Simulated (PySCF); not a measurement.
## EPR calculation of Si3H6O3F

- system: Si3H6O3F, multiplicity 2
- method: UKS BHandHLYP, IGLO-III on F O Si, pcH-1 on H, non-relativistic, mean-field spin-orbit, GIAO (PySCF 2.14.0)

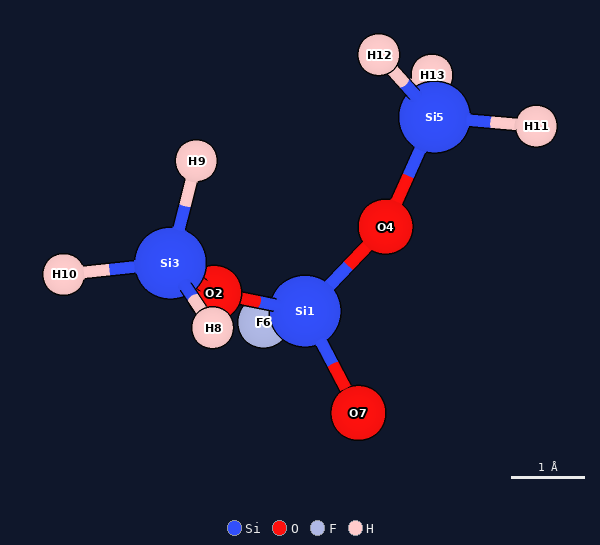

The structure (ball-and-stick view, seen at a tilt; atoms are numbered from 1 in the order of the input).

**Input file**
```
{"job": {"kind": "epr", "xc": "BHandHLYP"}, "charge": 0, "multiplicity": 2}
Si    -0.936731    -0.110679    -1.091560
O     -0.775699    -1.326976    -0.034215
Si     0.190572    -2.335787     0.874857
O     -0.087612     1.218257    -0.744833
Si     0.621401     2.439594     0.130742
F     -2.489802     0.285327    -1.141019
O     -0.408297    -0.687393    -2.569532
H      1.165923    -3.031573    -0.011706
H      0.923675    -1.523981     1.889218
H     -0.690092    -3.325661     1.550394
H      1.745174     2.997652    -0.669761
H      1.137856     1.882796     1.414851
H     -0.386149     3.501109     0.409298
```

The first line tells a small driver script what to run in PySCF; the rest is the geometry in Å.

Run on 1 CPU thread, shared host.

Launch command:
```bash
OMP_NUM_THREADS=1 python <driver script> task.json out
```

**What the program printed**
```
UKS, coarse grid
  cycle   1  E = -1197.25863472  |g| = 9.95e-01
  cycle   2  E = -1190.78913742  |g| = 2.81e+00
  cycle   3  E = -1197.48056663  |g| = 7.11e-01
  cycle   4  E = -1197.72097369  |g| = 5.58e-01
  cycle   5  E = -1197.82650269  |g| = 2.38e-01
  cycle   6  E = -1197.84569802  |g| = 1.59e-01
  cycle   7  E = -1197.85816795  |g| = 4.43e-02
  cycle   8  E = -1197.85913931  |g| = 1.08e-02
  cycle   9  E = -1197.85919975  |g| = 2.45e-03
  cycle  10  E = -1197.85920602  |g| = 9.99e-04
UKS, final grid
  cycle   1  E = -1197.85920120  |g| = 6.67e-04
  cycle   2  E = -1197.85920153  |g| = 6.04e-04
  cycle   3  E = -1197.85920170  |g| = 2.19e-04
  cycle   4  E = -1197.85920183  |g| = 1.48e-04
  cycle   5  E = -1197.85920189  |g| = 8.67e-05
  cycle   6  E = -1197.85920193  |g| = 7.36e-05
  cycle   7  E = -1197.85920200  |g| = 5.09e-05
  cycle   8  E = -1197.85920201  |g| = 4.94e-05
  cycle   9  E = -1197.85920203  |g| = 4.84e-05
  cycle  10  E = -1197.85920207  |g| = 4.65e-05
  cycle  11  E = -1197.85920218  |g| = 4.07e-05
  cycle  12  E = -1197.85920243  |g| = 2.67e-05
  cycle  13  E = -1197.85920248  |g| = 9.61e-06
  cycle  14  E = -1197.85920248  |g| = 3.97e-06
E = -1197.85920248 Eh   <S^2> = 0.7535 (exact 0.7500)
g shifts (ppm)      1          2          3
  rmc          -293       -293       -293
  gc            -11         50         48
  oz_so         219       9296      80038
  total         -85       9053      79793
hyperfine (MHz)  atom isotope    a_iso     a_fc   dipolar eigenvalues
    0  29Si      46.18      46.18     -1.08     -0.55      1.64
    1   17O      -7.46      -7.46     -9.40      4.59      4.81
    2  29Si       1.01       1.01     -0.56      0.22      0.34
    3   17O      -7.94      -7.94     -5.55      2.56      2.99
    4  29Si       0.21       0.21     -0.81      0.37      0.44
    5   19F     -11.58     -11.58     -5.69     -1.81      7.50
    6   17O     -56.74     -56.74   -267.93    132.57    135.36
    7    1H      -0.15      -0.15     -1.49     -1.41      2.91
    8    1H       1.16       1.16     -0.80     -0.76      1.56
    9    1H       0.03       0.03     -0.78     -0.73      1.51
   10    1H      -0.11      -0.11     -0.84     -0.79      1.63
   11    1H       1.37       1.37     -0.70     -0.61      1.31
   12    1H       0.19       0.19     -0.65     -0.61      1.25
```

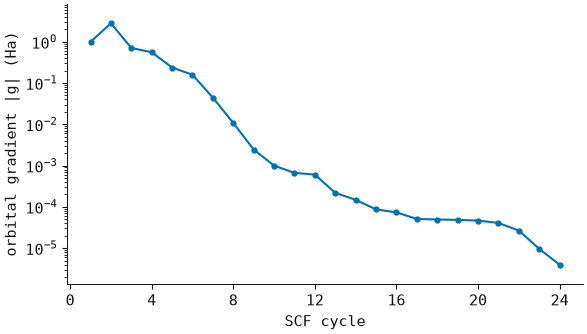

Convergence of the self-consistent field: orbital gradient |g| against the SCF cycle. All cycles printed in the log are drawn one after another.

**Results in brief**

| quantity | value |
| --- | --- |
| outcome | converged |
| total energy | −1197.859202 hartree |
| ⟨S²⟩ | 0.754 |
| isotropic g | 2.0319 |
| wall time | 82 s |
| peak memory | 1.4 GiB |

**Notes**

Checks after the run noted: orbitally degenerate or nearly so: second-order g, spin-orbit hyperfine and D do not apply.

Hardware used: one thread of Intel Xeon 6975P-C. The machine was shared with other jobs.
